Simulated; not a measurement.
# TmAs: what the fields show

```cif
data_structure
_symmetry_space_group_name_H-M 'P 1'
_symmetry_Int_Tables_number 1
_cell_length_a 6.4811
_cell_length_b 6.4811
_cell_length_c 6.4811
_cell_angle_alpha 90.000
_cell_angle_beta 90.000
_cell_angle_gamma 90.000
_cell_volume 272.23
loop_
_atom_site_label
_atom_site_type_symbol
_atom_site_fract_x
_atom_site_fract_y
_atom_site_fract_z
_atom_site_occupancy
Tm1 Tm 0.50000 0.50000 0.00000 1
Tm2 Tm 0.00000 0.50000 0.50000 1
Tm3 Tm 0.00000 0.00000 0.00000 1
Tm4 Tm 0.50000 0.00000 0.50000 1
As1 As 0.25000 0.75000 0.25000 1
As2 As 0.75000 0.75000 0.75000 1
As3 As 0.75000 0.25000 0.25000 1
As4 As 0.25000 0.25000 0.75000 1
```

Space group F-43m; started from the zincblende prototype, which need not be the ambient phase; changed on purpose from its base cell (volume × 1.040); the SCF solution may not be the lowest one; Hubbard U of 6 eV on Tm f only; the program warned that the occupations lower the symmetry; spin-polarised.

All numbers below come from DFT PBE+U, scalar-relativistic, plane waves, PAW.

Core electrons are frozen (PAW), and the valence fields are smoothed inside the atomic spheres.

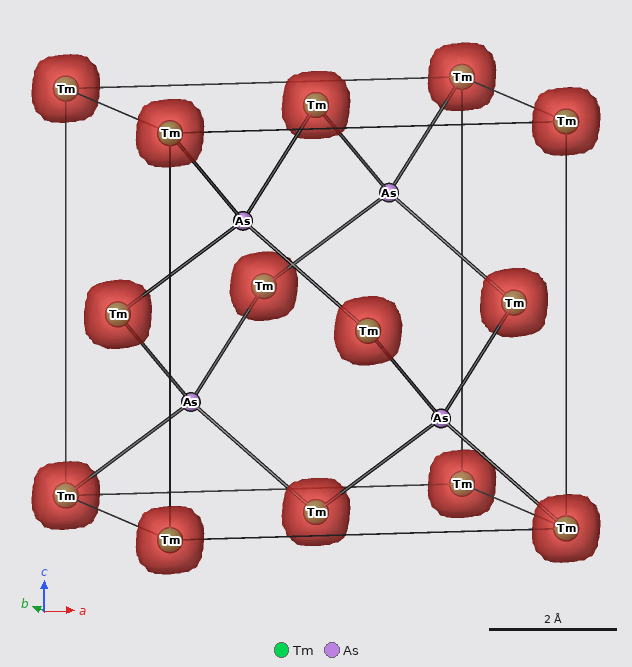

Figure 1. Isosurface of the spin density (up minus down) at +0.6 e/Å³ (red), seen slightly off an axis. Sticks mark near contacts.

Which atoms carry the moments, and with what signs?

Answer. The spin density sits on Tm: +1.9 μB (×4) in one cell of 8 atoms: parallel moments, as they must be, since the calculation's own cell holds one magnetic site. The cell of the calculation (2 atoms) carries 2.0 μB of net spin moment.

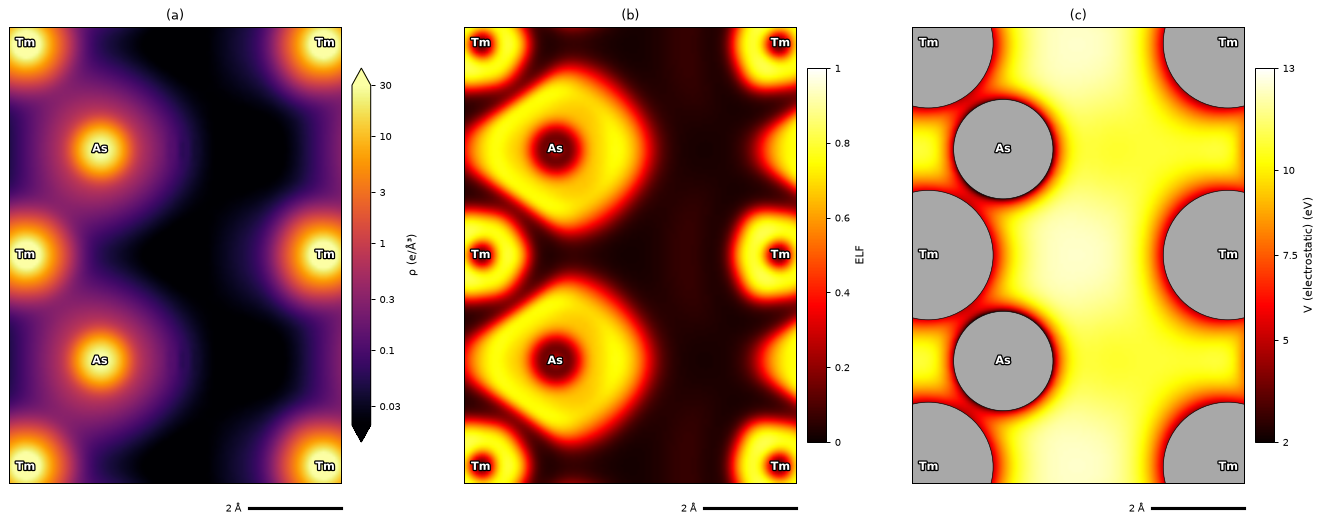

Figure 2. (a) valence electron density; (b) ELF; (c) electrostatic potential (local pseudopotential plus Hartree) felt by an electron on the (101) plane of the conventional cell. Grey discs cover the atomic cores in the potential map.

What do the fields say about this system?

Answer. The plane passes through Tm and As nuclei.
Tm–As (2.81 Å): the density is about 0.31 e/Å³ at the midpoint; the ELF is about 0.40 at the midpoint.
Between the atoms the lowest density in this plane is 0.01 e/Å³.
The features right at Tm lie inside the PAW spheres, where the map follows smoothed inner orbitals and isn't to be read closely.
Outside the cores the potential energy rises away from the atoms and is highest about 2.8 Å from the nearest atoms; its zero is arbitrary.

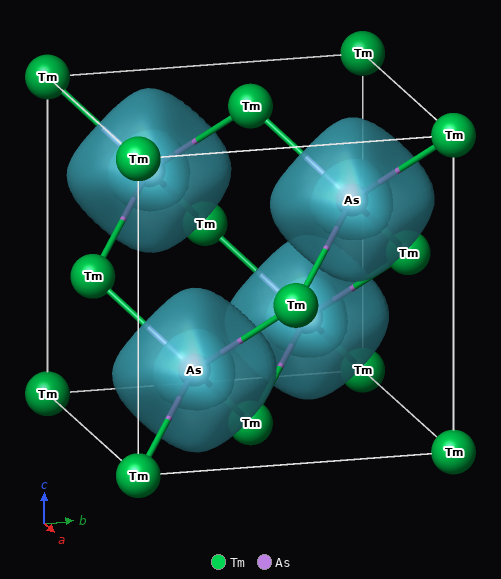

Figure 3. Isosurface of the ELF at 0.65 (cyan), seen slightly off an axis. Core shells and regions of very low density are left out. Sticks mark near contacts.

What do the ELF domains correspond to?

Answer. The surface consists of four regions wrapped around As (the valence shell of each), counted in one cell of 8 atoms. Regions shared between cells count once.

The PBE+U single point behind this (2 atoms in its input) took 80 s on 2 threads of Arm Neoverse V2, with a peak memory of 0.67 GiB. Launch command: `dft run input.yaml --threads 2 --pin off --max-ram 2662MiB --backend cpu --events-out ev --progress --plain --runs-dir out`. The host was shared, and the program was a development build.
